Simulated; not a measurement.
# The perfect armchair MoS2 nanoribbon (N = 5, bare edges), part 3 of 4

Aim: is the armchair MoS2 nanoribbon (N = 5, bare edges) a metal or a semiconductor?

DFT PBE, plane waves, PAW; relaxation of a wire's period (the session's first sound run).

So far, band gap (eV): step 3 (the wire at its relaxed period, PBE) 0.524; step 4 (levels at the same atoms, level LDA, cutoff 420 eV, LDA PBE) 0.451; step 5 (levels at the same atoms, level PBEsol, cutoff 420 eV, PBEsol PBE) 0.494; step 6 (another level of theory, level r2SCAN, cutoff 500 eV, r2SCAN PBE) 0.728.

## (8) Two-component spinors

This step: DFT PBE, plane waves, fully relativistic PAW; bands of a perfect wire with spin-orbit coupling.

Spin-orbit coupling mixes the spins and splits bands that cross or touch without it, so it can open or close channels. Fully relativistic datasets take the place of the scalar ones. Against the first PBE run of this kind, the mesh along the wire has 10 points against 15.

Input file input.yaml:

```yaml
crystal:
  lattice:
    - [13.36, 0.0, 0.0]
    - [0.0, 10.12, 0.0]
    - [0.0, 0.0, 5.4439758386]
  atoms:
    - { symbol: Mo, position: [0.275221377, 0.5, 0.021808392] }
    - { symbol: Mo, position: [0.5, 0.5, 0.988362997] }
    - { symbol: Mo, position: [0.724778623, 0.5, 0.021808392] }
    - { symbol: S, position: [0.25518499, 0.653912728, 0.325597363] }
    - { symbol: S, position: [0.25518499, 0.346087272, 0.325597363] }
    - { symbol: S, position: [0.5, 0.648281373, 0.33512031] }
    - { symbol: S, position: [0.5, 0.351718627, 0.33512031] }
    - { symbol: S, position: [0.74481501, 0.653912728, 0.325597363] }
    - { symbol: S, position: [0.74481501, 0.346087272, 0.325597363] }
    - { symbol: Mo, position: [0.374134878, 0.5, 0.508371775] }
    - { symbol: Mo, position: [0.625865122, 0.5, 0.508371775] }
    - { symbol: S, position: [0.381363683, 0.658586447, 0.827994982] }
    - { symbol: S, position: [0.381363683, 0.341413553, 0.827994982] }
    - { symbol: S, position: [0.618636317, 0.658586447, 0.827994982] }
    - { symbol: S, position: [0.618636317, 0.341413553, 0.827994982] }
kpoints:
  mp_grid: { grid: [1, 1, 10] }
  band_path: { path: ["Γ", Z], npoints: 50 }
scf:
  occupations: { method: fermi_dirac, width: 0.05 }
hamiltonian:
  xc: pbe
  pseudopotentials: { kind: paw_fr }
magnetization:
  noncollinear: true
  spin_orbit: true
```

The run is started by

```
$ dft run input.yaml --threads 8 --pin off --max-ram 16384MiB --backend cpu --events-out ev --progress --plain --runs-dir out
```

Numbers of over 12 decimals in the logs are rounded to 6 here.

The program printed:

```text
[...]
non-collinear run that drives no moment, with spin-orbit: no starting moment large enough to seed its density (crystal.atoms[].spin), no starting occupations that ask for one, no magnetisation constraint and no magnetic field, so the semilocal B_xc is pinned to zero
Crystal: 15 atoms, lattice volume = 736.043 Å³
Basis set: ecut = 420 eV, 14387 PW (Γ)
Bands: 160, of which v1, the nominal top of the filled ones, is band 130 counted from 1 (129 counted from 0)
Symmetry: 4 space group operations + 4 with time reversal
[...]
k-points: 6 of 10 (time reversal used)
Projection manifold: j_resolved (fully-relativistic pseudo-atomic orbitals)
[...]
SCF iter   1: F=—  HF=-33822.306465 eV  |F-HF|=—  |Δ(HF+E_count)|=         —  Δρ=5.90e-2  dr2=4.74e1  dr2_m=0.00e0 (ungated)  ethr=3.10e-3  |M|=0.00e0 ∫|m|=0.00e0 μB  |m|>n=0.0e0 m-floor=0.0e0 τ_xc=0.0e0  β_m=0.30  ⟨swp⟩=8.5  Hψ=5065  notcnv=0
[...]
spin=Noncollinear: Resta preconditioning applied to the charge; magnetization (m_x, m_y, m_z) channels mix plain (no charge-response kernel on spin).
SCF iter   2: F=—  HF=-33813.724980 eV  |F-HF|=—  |Δ(HF+E_count)|=    8.58e0  Δρ=2.36e-2  dr2=6.35e0  dr2_m=0.00e0 (ungated)  ethr=3.10e-3  |M|=0.00e0 ∫|m|=0.00e0 μB  |m|>n=0.0e0 m-floor=0.0e0 τ_xc=0.0e0  β_m=0.32  ⟨swp⟩=3.3  Hψ=2122  notcnv=0  defer=64
[...]
SCF iter  14: F=-33812.125688 eV  HF=-33812.125688 eV  |F-HF|=8.66e-9  |Δ(HF+E_count)|=   3.80e-7  Δρ=3.10e-6  dr2=8.32e-8  dr2_m=0.00e0 (ungated)  ethr=7.69e-11  |M|=0.00e0 ∫|m|=0.00e0 μB  |m|>n=0.0e0 m-floor=0.0e0 τ_xc=0.0e0  ⟨swp⟩=10.7  Hψ=4001  notcnv=0
SCF 1 converged in 14 iterations: F = -33812.125688 eV  dr2 = 8.32e-8
[...]
SCF converged after 14 iterations
Magnetization: |M| = 0.0000 μB,  M = (+0.0000, +0.0000, +0.0000) μB
Absolute magnetization: 0.0000 μB (∫|m|)
  site 0: m = (+0.0000, +0.0000, +0.0000) μB, |m| = 0.0000 μB  (R = 0.94 Å)
  site 1: m = (+0.0000, +0.0000, +0.0000) μB, |m| = 0.0000 μB  (R = 0.99 Å)
  site 2: m = (+0.0000, +0.0000, +0.0000) μB, |m| = 0.0000 μB  (R = 0.94 Å)
  site 3: m = (+0.0000, +0.0000, +0.0000) μB, |m| = 0.0000 μB  (R = 0.94 Å)
  site 4: m = (+0.0000, +0.0000, +0.0000) μB, |m| = 0.0000 μB  (R = 0.94 Å)
  site 5: m = (+0.0000, +0.0000, +0.0000) μB, |m| = 0.0000 μB  (R = 0.99 Å)
  site 6: m = (+0.0000, +0.0000, +0.0000) μB, |m| = 0.0000 μB  (R = 0.99 Å)
  site 7: m = (+0.0000, +0.0000, +0.0000) μB, |m| = 0.0000 μB  (R = 0.94 Å)
  site 8: m = (+0.0000, +0.0000, +0.0000) μB, |m| = 0.0000 μB  (R = 0.94 Å)
  site 9: m = (+0.0000, +0.0000, +0.0000) μB, |m| = 0.0000 μB  (R = 0.98 Å)
  site 10: m = (+0.0000, +0.0000, +0.0000) μB, |m| = 0.0000 μB  (R = 0.98 Å)
  site 11: m = (+0.0000, +0.0000, +0.0000) μB, |m| = 0.0000 μB  (R = 0.98 Å)
  site 12: m = (+0.0000, +0.0000, +0.0000) μB, |m| = 0.0000 μB  (R = 0.98 Å)
  site 13: m = (+0.0000, +0.0000, +0.0000) μB, |m| = 0.0000 μB  (R = 0.98 Å)
  site 14: m = (+0.0000, +0.0000, +0.0000) μB, |m| = 0.0000 μB  (R = 0.98 Å)
Free energy (F): -33812.125688 eV
[...]
Internal energy: -33812.119062 eV  (E = F + TS)
E sigma→0 (E₀):  -33812.122375 eV
Entropy (-TS):   -0.006626 eV (-0.442 meV/atom)
Fermi energy:    0.588797 eV
[...]
--- Band table (eV; the first three rows and the last of 6) ---
  k-point 0: bands = [... 126 lower, 0.2608, 0.2608, 0.3290, 0.3290, 0.8886, 0.8886, 0.9058, 0.9058, ... 26 higher]
  k-point 1: bands = [... 126 lower, 0.2606, 0.2606, 0.3040, 0.3040, 0.8931, 0.8931, 0.9430, 0.9430, ... 26 higher]
  k-point 2: bands = [... 126 lower, 0.2184, 0.2184, 0.2743, 0.2743, 0.8619, 0.8619, 1.0398, 1.0398, ... 26 higher]
  k-point 5: bands = [... 126 lower, 0.2822, 0.2822, 0.3111, 0.3111, 0.8666, 0.8666, 1.1304, 1.1304, ... 26 higher]
```

Wall time 2.4 min (8 threads of Intel Xeon Platinum 8559C (Emerald Rapids), shared host); peak memory 13 GiB.

Numbers from this step:

| Quantity | Value |
| --- | --- |
| energy at zero smearing | -33812.1224 eV |
| band gap | 0.5106 eV |

Electronic bands along the path, in eV, zero at the Fermi level; v1 is the highest filled band, c1 the lowest empty one:

```tsv
point	v4	v3	v2	v1	c1	c2	c3	c4
Γ	-0.33	-0.33	-0.26	-0.26	0.30	0.30	0.32	0.32
Z	-0.31	-0.31	-0.28	-0.28	0.28	0.28	0.54	0.54
```

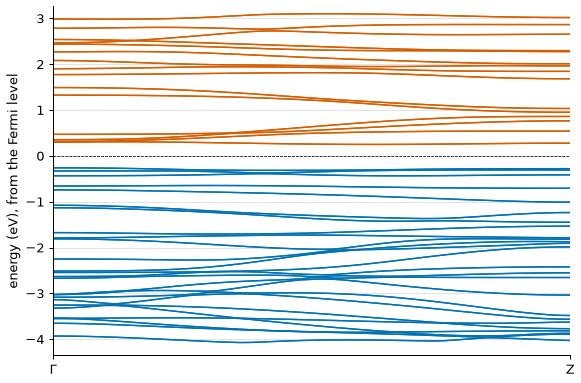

Electronic bands along the path; lines of filled and empty bands in two colours.

The gap is 0.511 eV, against 0.524 eV under PBE at the relaxed period, with no moment.

## (9) Strain along the wire, period over the relaxed period 0.94

This step: DFT PBE, plane waves, PAW; relaxation at a fixed period.

The period is set to 0.94 times the relaxed one and the atoms relax within it: strain changes bond lengths and angles, which shifts the bands against each other. Against the first PBE run of this kind, the mesh along the wire has 12 points against 15.

The cell differs from the one that the last finished run ended in (c 5.444 → 5.117 Å).

Changes to input.yaml since step 8:

```diff
@@ -4,7 +4,7 @@
     - [0.0, 10.12, 0.0]
-    - [0.0, 0.0, 5.4439758386]
+    - [0.0, 0.0, 5.1173372883]
   atoms:
-    - { symbol: Mo, position: [0.275221377, 0.5, 0.021808392] }
+    - { symbol: Mo, position: [0.275221377, 0.5, 0.021808392], spin: 0.3 }
     - { symbol: Mo, position: [0.5, 0.5, 0.988362997] }
-    - { symbol: Mo, position: [0.724778623, 0.5, 0.021808392] }
+    - { symbol: Mo, position: [0.724778623, 0.5, 0.021808392], spin: 0.3 }
     - { symbol: S, position: [0.25518499, 0.653912728, 0.325597363] }
@@ -21,4 +21,6 @@
     - { symbol: S, position: [0.618636317, 0.341413553, 0.827994982] }
+magnetization:
+  spin_polarized: true
 kpoints:
-  mp_grid: { grid: [1, 1, 10] }
+  mp_grid: { grid: [1, 1, 12] }
   band_path: { path: ["Γ", Z], npoints: 50 }
@@ -28,5 +30,6 @@
   xc: pbe
-  pseudopotentials: { kind: paw_fr }
-magnetization:
-  noncollinear: true
-  spin_orbit: true
+relax:
+  max_steps: 40
+  f_tol: 0.02
+output:
+  stress: true
```

The program printed:

```text
Warning: output.stress: scf.convergence.dr2_threshold = 1e-7 eV (the SCF's general default) is looser than the 1.5e-9 eV advised for a printed stress (1e-10 eV for each atom of the cell: 15). What an SCF threshold leaves in a stress goes as its square root, and in the free energy as the threshold itself, and one threshold admits the most on a small cell: [figures from the program's tests cut] Every solve of this run  [...]
[...]
Crystal: 15 atoms, lattice volume = 691.880 Å³
Basis set: ecut = 420 eV, 13469 PW (Γ), exchange–correlation on 180×144×72 points (8 copies of the dense FFT grid, shifted against one another)
Bands: 81, of which v1, the nominal top of the filled ones, is band 65 counted from 1 (64 counted from 0)
Symmetry: 4 space group operations
[...]
k-points: 7 of 12 (time reversal used)
[...]
Starting moments: Σ|m| = 0.6 μB on 2 of 15 sites
[...]
SCF iter   1: F=—  HF=-33813.648281 eV  |F-HF|=—  |Δ(HF+E_count)|=         —  Δρ=2.80e-2 (↑2.80e-2 ↓2.67e-2)  dr2=3.21e1  dr2_m=1.48e-2  M=0.016 μB ∫|m|=0.456 μB  β_m=0.30  ethr=3.10e-3  ⟨swp⟩=7.5  Hψ=5088  notcnv=0
[...]
SCF iter  14: F=-33805.407821 eV  HF=-33805.407821 eV  |F-HF|=4.41e-8  |Δ(HF+E_count)|=  9.60e-10  Δρ=1.27e-6 (↑1.27e-6 ↓6.87e-7)  dr2=5.76e-8  dr2_m=1.61e-9  M=0.000 μB ∫|m|=0.000 μB  ethr=6.14e-10  ⟨swp⟩=2.3  Hψ=2097  notcnv=0
[...]
SCF 1 converged in 14 iterations: F = -33805.407821 eV  dr2 = 5.76e-8
[...]
relax step   1: F+E_penalty+E_count = -33805.40782109 eV  Δ(F+E_penalty+E_count) = +0.000e0 eV  max|allowed force component| = 1.727e0 eV/Å  Δτ_max = 0.0000 Å  (14 SCF iters, dr2 threshold 1.00e-5 eV, accepted)
[...]
SCF iter  10: F=-33805.810764 eV  HF=-33805.810786 eV  |F-HF|=2.13e-5  |Δ(HF+E_count)|=   2.10e-5  Δρ=1.73e-5 (↑1.73e-5 ↓1.64e-5)  dr2=2.30e-5  dr2_m=2.34e-9  M=-0.000 μB ∫|m|=0.000 μB  ethr=7.36e-9  ⟨swp⟩=1.9  Hψ=3450  notcnv=0
[...]
SCF 2 converged in 10 iterations: F = -33805.810764 eV  dr2 = 2.30e-5
[...]
relax step   2: F+E_penalty+E_count = -33805.81076430 eV  Δ(F+E_penalty+E_count) = -4.029e-1 eV  max|allowed force component| = 6.076e-1 eV/Å  Δτ_max = 0.1939 Å  (10 SCF iters, dr2 threshold 1.00e-4 eV, accepted)
SCF iter   1: F=—  HF=-33805.875653 eV  |F-HF|=—  |Δ(HF+E_count)|=         —  Δρ=1.88e-3 (↑1.88e-3 ↓1.87e-3)  dr2=9.12e-2  dr2_m=6.75e-4  M=-0.000 μB ∫|m|=0.012 μB  β_m=0.30  ethr=1.36e-3  ⟨swp⟩=4.0  Hψ=2470  notcnv=0  defer=78
[...]
SCF iter  10: F=-33805.865954 eV  HF=-33805.865962 eV  |F-HF|=7.18e-6  |Δ(HF+E_count)|=   2.36e-6  Δρ=9.77e-6 (↑9.42e-6 ↓9.77e-6)  dr2=7.68e-6  dr2_m=2.74e-10  M=-0.000 μB ∫|m|=0.000 μB  ethr=4.35e-10  ⟨swp⟩=1.0  Hψ=3281  notcnv=0
[...]
SCF 3 converged in 10 iterations: F = -33805.865954 eV  dr2 = 7.68e-6
relax step   3: F+E_penalty+E_count = -33805.86595447 eV  Δ(F+E_penalty+E_count) = -5.519e-2 eV  max|allowed force component| = 2.904e-1 eV/Å  Δτ_max = 0.0630 Å  (10 SCF iters, dr2 threshold 2.31e-5 eV, accepted)
[...]
relax step   4: F+E_penalty+E_count = -33805.87655904 eV  Δ(F+E_penalty+E_count) = -1.060e-2 eV  max|allowed force component| = 1.276e-1 eV/Å  Δτ_max = 0.0149 Å  (7 SCF iters, dr2 threshold 1.04e-5 eV, accepted)
[...]
relax step   5: F+E_penalty+E_count = -33805.87956459 eV  Δ(F+E_penalty+E_count) = -3.006e-3 eV  max|allowed force component| = 9.717e-2 eV/Å  Δτ_max = 0.0174 Å  (8 SCF iters, dr2 threshold 3.14e-6 eV, accepted)
[...]
relax step   6: F+E_penalty+E_count = -33805.88027142 eV  Δ(F+E_penalty+E_count) = -7.068e-4 eV  max|allowed force component| = 2.526e-2 eV/Å  Δτ_max = 0.0059 Å  (6 SCF iters, dr2 threshold 1.82e-6 eV, accepted)
SCF iter   1: F=—  HF=-33805.880286 eV  |F-HF|=—  |Δ(HF+E_count)|=         —  Δρ=1.33e-5 (↑1.33e-5 ↓1.32e-5)  dr2=3.98e-6  dr2_m=2.44e-9  M=-0.000 μB ∫|m|=0.000 μB  β_m=0.65  ethr=4.69e-8  ⟨swp⟩=2.0  Hψ=2058  notcnv=0  defer=68
[...]
SCF iter   5: F=-33805.880285 eV  HF=-33805.880285 eV  |F-HF|=1.87e-8  |Δ(HF+E_count)|=   6.50e-9  Δρ=6.81e-7 (↑6.81e-7 ↓6.81e-7)  dr2=2.46e-8  dr2_m=3.48e-12  M=-0.000 μB ∫|m|=0.000 μB  ethr=2.40e-11  ⟨swp⟩=2.0  Hψ=3754  notcnv=0
[...]
SCF 7 converged in 5 iterations: F = -33805.880285 eV  dr2 = 2.46e-8
relax step   7: F+E_penalty+E_count = -33805.88028542 eV  Δ(F+E_penalty+E_count) = -1.400e-5 eV  max|allowed force component| = 1.749e-3 eV/Å  Δτ_max = 0.0008 Å  (5 SCF iters, accepted)
[...]
the band table was solved once a step of the walk had ended and its energy, with any forces and stress, was formed, with the checks that follow a solve (5649 applications of the Hamiltonian). They found nothing against the state; the energy, forces and stress were not computed again (output.eigenvalues in the input reference)
[...]
SCF converged after 5 iterations
Magnetization: -0.0000 μB (65.0000 up, 65.0000 down)
Absolute magnetization: 0.0000 μB (∫|ρ↑−ρ↓|, with the PAW one-centre terms)
[...]
Per-site moments (μB) at R_I (Å): [(-8.243663300757898e-7, 0.952418), (6.211636073751927e-7, 0.974152), (-8.243663301341974e-7, 0.952418), (2.800438593666096e-7, 0.952418), (2.8004385928806387e-7, 0.952418), (2.7450760335731893e-8, 0.974152), (2.7450760149761214e-8, 0.974152), (2.8004385937623936e-7, 0.952418), (2.8004385928103175e-7, 0.952418), (-7.544754613999112e-8, 0.967779), (-7.54475461358305e-8, 0.967779), (-4.4524531091800815e-9, 0.967779), (-4.452453225283567e-9, 0.967779), (-4.452453107210415e-9, 0.967779), (-4.452453224490856e-9, 0.967779)]
Free energy (F): -33805.880285 eV
[...]
Internal energy: -33805.871071 eV  (E = F + TS)
E sigma→0 (E₀):  -33805.875678 eV
Entropy (-TS):   -0.009215 eV (-0.614 meV/atom)
Fermi energy:    0.994517 eV
[...]
--- Forces (eV/Å), atoms counted from 1 ---
  atom   1  Mo     0.00116970     0.00000000    -0.00014452
  atom   2  Mo     0.00000000    -0.00000000    -0.00079924
  atom   3  Mo    -0.00116970    -0.00000000    -0.00014452
  atom   4  S     -0.00068735     0.00026430    -0.00025965
  atom   5  S     -0.00068735    -0.00026430    -0.00025965
  atom   6  S      0.00000000     0.00032579    -0.00072722
  atom   7  S      0.00000000    -0.00032579    -0.00072722
  atom   8  S      0.00068735     0.00026430    -0.00025965
  atom   9  S      0.00068735    -0.00026430    -0.00025965
  atom  10  Mo     0.00115810    -0.00000000     0.00175467
  atom  11  Mo    -0.00115810     0.00000000     0.00175467
  atom  12  S     -0.00056840    -0.00113387     0.00003938
  atom  13  S     -0.00056840     0.00113387     0.00003938
  atom  14  S      0.00056840    -0.00113387     0.00003938
  atom  15  S      0.00056840     0.00113387     0.00003938
  max |Σ_I F_I| component: 8.56e-5 eV/Å
--- Stress (GPa, compression-positive) ---
        0.006159      -0.000000      -0.000000
       -0.000000       0.034269       0.000000
       -0.000000       0.000000       2.399040
  P = ⅓ Tr σ = 0.8132 GPa (8.132 kbar)
--- Band table (eV; the first three rows and the last of 14) ---
  k-point 0 ↑: bands = [... 61 lower, 0.5363, 0.6485, 0.7112, 0.8331, 1.1790, 1.2492, 1.3172, 1.5755, ... 12 higher]
  k-point 1 ↑: bands = [... 61 lower, 0.5318, 0.6542, 0.6636, 0.7825, 1.2577, 1.2927, 1.2974, 1.5653, ... 12 higher]
  k-point 2 ↑: bands = [... 61 lower, 0.5043, 0.5182, 0.6767, 0.6895, 1.2528, 1.4084, 1.4227, 1.5506, ... 12 higher]
  k-point 6 ↓: bands = [... 61 lower, 0.1299, 0.3000, 0.4292, 0.6237, 1.3481, 1.5871, 1.6469, 1.7836, ... 12 higher]
--- Relaxed structure (7 steps of the walk, 7 accepted, 0 SCFs on fresh bases) ---
  F+E_penalty+E_count = -33805.88028542 eV   max|allowed force component| = 1.749e-3 eV/Å
  atoms:
    - { symbol: Mo, position: [0.266717, 0.5, 0.000169916] }
    - { symbol: Mo, position: [0.500000, 0.5, 0.989089] }
    - { symbol: Mo, position: [0.733283, 0.5, 0.000169916] }
    - { symbol: S, position: [0.246059, 0.652023, 0.332254] }
    - { symbol: S, position: [0.246059, 0.347977, 0.332254] }
    - { symbol: S, position: [0.500000, 0.652399, 0.338571] }
    - { symbol: S, position: [0.500000, 0.347601, 0.338571] }
    - { symbol: S, position: [0.753941, 0.652023, 0.332254] }
    - { symbol: S, position: [0.753941, 0.347977, 0.332254] }
    - { symbol: Mo, position: [0.373115, 0.5, 0.501686] }
    - { symbol: Mo, position: [0.626885, 0.5, 0.501686] }
    - { symbol: S, position: [0.379404, 0.659714, 0.833593] }
    - { symbol: S, position: [0.379404, 0.340286, 0.833593] }
    - { symbol: S, position: [0.620596, 0.659714, 0.833593] }
    - { symbol: S, position: [0.620596, 0.340286, 0.833593] }
```

Wall time 70 s (8 threads); peak memory 4.5 GiB.

Step by step:

```tsv
step	energy less that of the first step (eV)	largest force component (eV/Å)
1	0.0000	1.7267
2	-0.4029	0.6076
3	-0.4581	0.2904
4	-0.4687	0.1276
5	-0.4717	0.0972
6	-0.4725	0.0253
7	-0.4725	0.0017
```

Forces are held to the 4 operations that the run works with; a distortion that breaks them can't arise in this run.

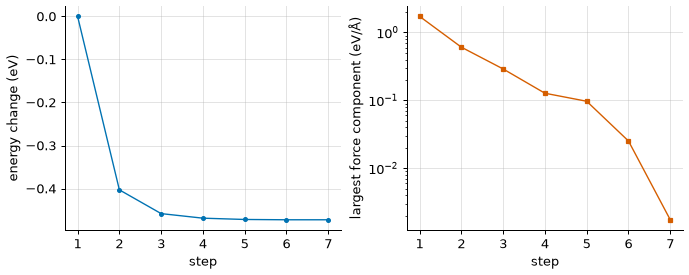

Energy and largest force along the relaxation.

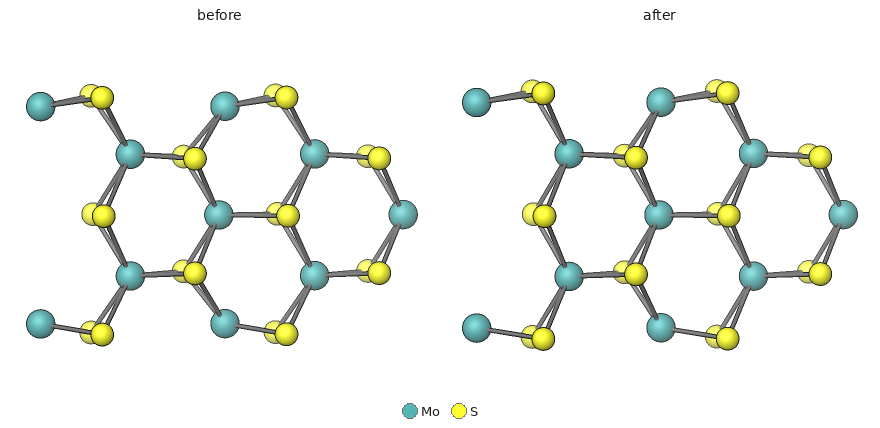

Before and after, at one scale.

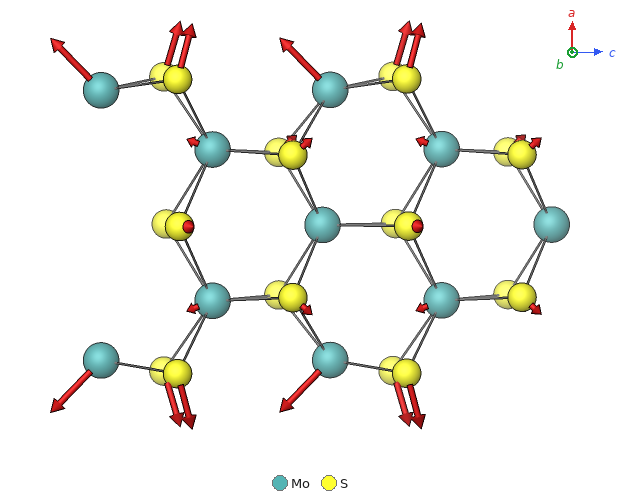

Displacements in the relaxation, exaggerated; the longest in the cell stands for 0.16 Å. 1×1×2 cells are drawn.

The atoms that moved most (Å):

```tsv
atom	dx	dy	dz	length
Mo1	-0.114	0.000	-0.111	0.159
Mo3	0.114	0.000	-0.111	0.159
S4	-0.122	-0.019	0.034	0.128
S5	-0.122	0.019	0.034	0.128
S8	0.122	-0.019	0.034	0.128
S9	0.122	0.019	0.034	0.128
S6	0.000	0.042	0.018	0.045
S7	0.000	-0.042	0.018	0.045
```

Final coordinates:

```cif
data_structure
_symmetry_space_group_name_H-M 'P 1'
_symmetry_Int_Tables_number 1
_cell_length_a 13.3600
_cell_length_b 10.1200
_cell_length_c 5.1173
_cell_angle_alpha 90.000
_cell_angle_beta 90.000
_cell_angle_gamma 90.000
_cell_volume 691.88
loop_
_atom_site_label
_atom_site_type_symbol
_atom_site_fract_x
_atom_site_fract_y
_atom_site_fract_z
_atom_site_occupancy
Mo1 Mo 0.26672 0.50000 0.00017 1
Mo2 Mo 0.50000 0.50000 0.98909 1
Mo3 Mo 0.73328 0.50000 0.00017 1
S4 S 0.24606 0.65202 0.33225 1
S5 S 0.24606 0.34798 0.33225 1
S6 S 0.50000 0.65240 0.33857 1
S7 S 0.50000 0.34760 0.33857 1
S8 S 0.75394 0.65202 0.33225 1
S9 S 0.75394 0.34798 0.33225 1
Mo10 Mo 0.37312 0.50000 0.50169 1
Mo11 Mo 0.62688 0.50000 0.50169 1
S12 S 0.37940 0.65971 0.83359 1
S13 S 0.37940 0.34029 0.83359 1
S14 S 0.62060 0.65971 0.83359 1
S15 S 0.62060 0.34029 0.83359 1
```

Numbers from this step:

```
energy at zero smearing : -33805.8757 eV
band gap                : 0.346 eV
```

The gap is 0.346 eV, against 0.524 eV under PBE at the relaxed period, with no moment.

(Part 3 of 4 ends here.)

[Logs are printed without paths, hosts, clocks, repeated set-up lines and the standing remarks that a program may print on its own settings, such as how far it seeks lower states.]

[Hosts, paths, dates, database ids (printed as entryN), source tags and the programs' standing remarks are cut or masked in the printed files.]
